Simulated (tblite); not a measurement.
TaHO$_{2}$F$_{2}$: polarizability calculation

- system: TaHO$_{2}$F$_{2}$, SMILES [O]=[Ta]([OH])([F])[F]
- method: GFN1-xTB, R-SCC (tblite 0.8.0)

The geometry comes from this level: PBE0-D4/def2-TZVP.

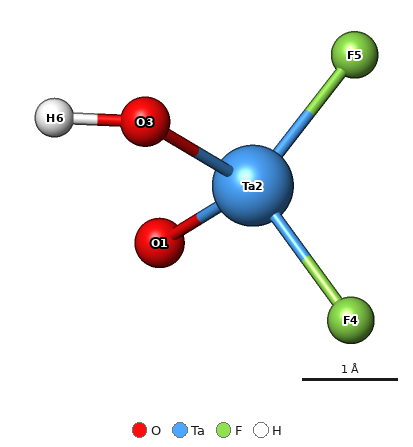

**Figure 1.** The input geometry (ball-and-stick view, seen at a tilt; atoms are numbered from 1 in the order of the input). Sticks mark near contacts.

### The input (script.py)
```python
"""GFN1-xTB finite-field polarizability"""
import json
import numpy as np
from tblite.interface import Calculator
from tblite.library import ffi
from tblite.interface import symbols_to_numbers

symbols = list(map(str, np.loadtxt("input.xyz", skiprows=2, usecols=0, dtype=str, ndmin=1)))
numbers = np.array(symbols_to_numbers(symbols))
positions = np.loadtxt("input.xyz", skiprows=2, usecols=(1, 2, 3), ndmin=2) / 0.529177210903

def dipole(field):
    tb = Calculator("GFN1-xTB", numbers, positions, charge=0, uhf=0)
    tb.set("verbosity", 0)
    tb.set("accuracy", 0.01)
    tb.add("electric-field", ffi.new("double[3]", list(field)))
    return tb.singlepoint()

F = 0.001  # field step, atomic units
wfn = dipole([0.0, 0.0, 0.0])
alpha = np.array([(dipole(F * v).get('dipole') - dipole(-F * v).get('dipole')) / (2 * F) for v in np.eye(3)])
print(f"E = {wfn.get('energy'):.8f} Eh")
print("polarizability tensor (bohr^3)")
for row in alpha:
    print("".join(f"{v:12.4f}" for v in row))
w = np.linalg.eigvalsh((alpha + alpha.T) / 2)
print("principal values", np.round(w, 3), " isotropic %.3f" % w.mean())
out = {k: np.asarray(wfn.get(k)).tolist() for k in ("energy", "gradient", "charges", "dipole", "orbital-energies", "orbital-occupations")}
out.update(symbols=symbols, positions=(positions * 0.529177210903).tolist(), alpha=alpha.tolist())
json.dump(out, open("results.json", "w"))
```

### File input.xyz
```
6
start geometry
O     -1.541500    -0.009000     0.895700
Ta    -0.313900     0.110800    -0.291900
O      1.329500    -0.345200     0.516400
F     -0.711200    -1.095900    -1.672700
F     -0.261300     1.882700    -0.907100
H      1.540400    -0.607600     1.413600
```

Hardware: 1 thread of Intel Xeon @ 2.50GHz (Skylake/Cascade Lake), 189 GiB of memory available, shared host.

Run as:
```bash
python script.py
```

### Output
```
E = -22.35811557 Eh
polarizability tensor (bohr^3)
     25.4085     -0.6816     -0.7641
     -0.6815     20.0916     -1.5194
     -0.7640     -1.5193     25.9572
principal values [19.598 25.23  26.629]  isotropic 23.819
```

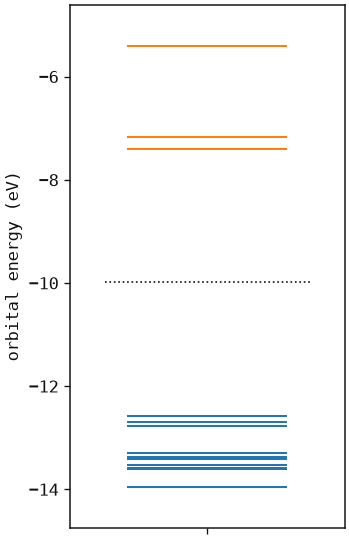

**Figure 2.** Orbital energies near the frontier; the dotted line parts filled from empty levels, and levels within 0.02 eV of each other stand side by side. Highest filled −12.58 eV, lowest empty −7.40 eV, 5.18 eV apart.

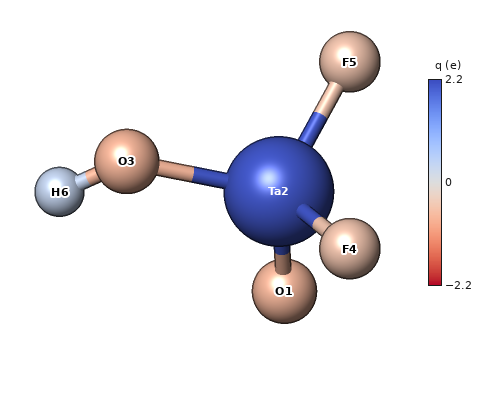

**Figure 3.** Mulliken charges, as the colour of each atom (ball-and-stick view, seen at an oblique angle; atoms are numbered from 1 in the order of the input). By element: O −0.73 to −0.71, Ta +2.08, F −0.50 and H +0.36 e.

### Summary

```csv
quantity,value
outcome,converged
total energy,−22.358116 hartree
basis functions,27
largest force,1.375 eV/Å
HOMO,−12.58 eV
LUMO,−7.40 eV
dipole moment,3.96 D
peak memory,0.067 GiB
```

Time and hardware: the tblite run behind this (6 atoms in its input) needed 0.47 s of wall time on one thread of Intel Xeon at 2.5 GHz (Skylake/Cascade Lake). The machine was shared with other jobs, which can slow a run.
